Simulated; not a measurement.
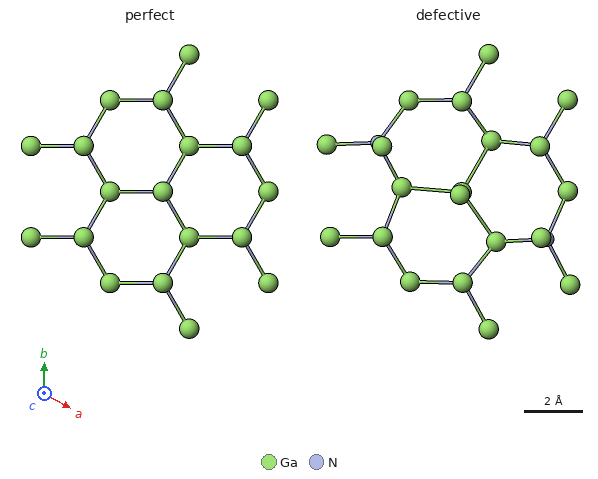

Left: perfect GaN. Right: the same region with one point defect, after relaxing the atoms in a supercell of 96 sites. Style: ball-and-stick. Shown: the atoms within 5.4 Å of one point, in a slice 4.2 Å thick across the line of sight, along the c axis.

Method: DFT, PBEsol, PAW, plane waves. Set-up: plane-wave cutoff 420 eV; k-point mesh 1 × 1 × 1; mesh shifted by (0.25, 0.25, 0.25); no spin polarisation. Fermi-Dirac smearing of 0.01 eV. The axes drawn are those of the host's conventional cell.

> What kind of defect was made?

A nitrogen atom is replaced by gallium.

The charge state of the cell is 0.

> What does the relaxation do around it?

In the host the N atom has 4 Ga at 1.95 Å; the Ga atom ends with 4 Ga at 2.22 to 2.29 Å. Of the host's atoms, a gallium atom moves furthest from its site, by 0.40 Å. The Ga atom itself moves 0.11 Å from where it was put.

Cost: the PBEsol relaxation behind this (96 atoms in its input) took 32 s of wall time on one NVIDIA GB300 GPU, with 8 threads of Arm Neoverse V2. The machine was shared, and the program was a development build.
